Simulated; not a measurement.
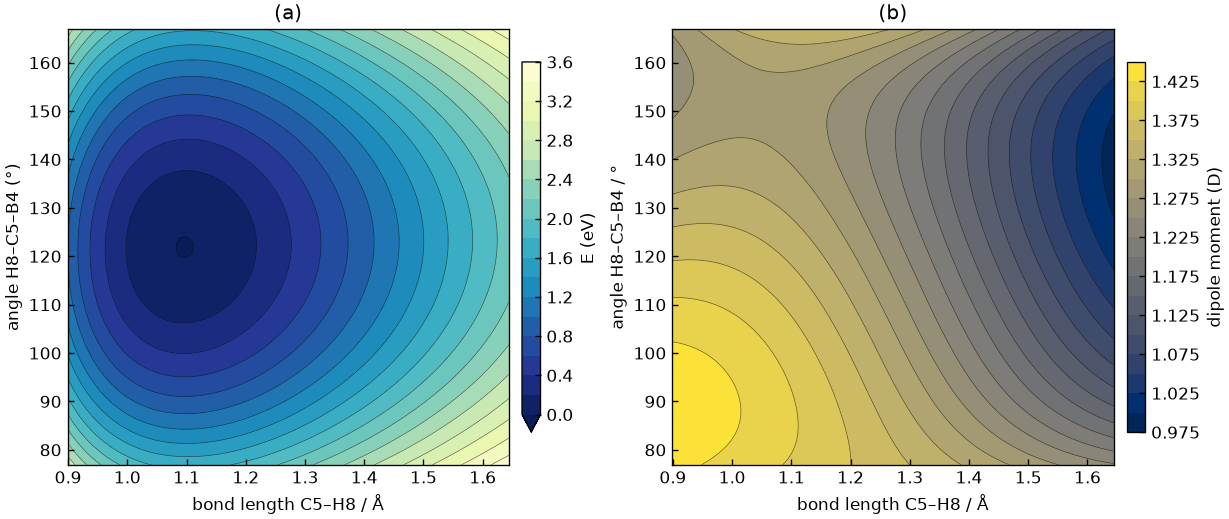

CH2B2ClFO, SMILES FB(Cl)B1CO1. Coordinates scanned: (1) bond length C5–H8; (2) angle H8–C5–B4. Nothing is relaxed (all other coordinates rigid). The grid has 15 × 15 points. Energies: eV, counted from the lowest grid point. The reference is spin-restricted, which grows unreliable where a bond is stretched far. Method: RKS PBE0-D4/def2-SVP.

Panel (a) is the energy; panel (b) is the computed dipole moment, in D.

Drawn: filled contours. Between grid points the surface is interpolated.

**How does the dipole moment vary over the map, and what is it at the lowest grid point?**

Leaving out the highest fifth of the energies, it runs from 1.00 D at bond length C5–H8 = 1.644 Å, angle H8–C5–B4 = 128.3° to 1.44 D at bond length C5–H8 = 0.899 Å, angle H8–C5–B4 = 89.7°. At the lowest grid point, bond length C5–H8 = 1.112 Å, angle H8–C5–B4 = 121.9°, it is 1.34 D.

The run behind this (8 atoms in its input) took 16 min of wall time on one thread of Arm Neoverse V2. Launch command: `dft run input.yaml --threads 1 --pin off --max-ram 2560MiB --backend cpu --events-out ev --progress --plain --runs-dir out`. The host was shared, and the program was a development build.
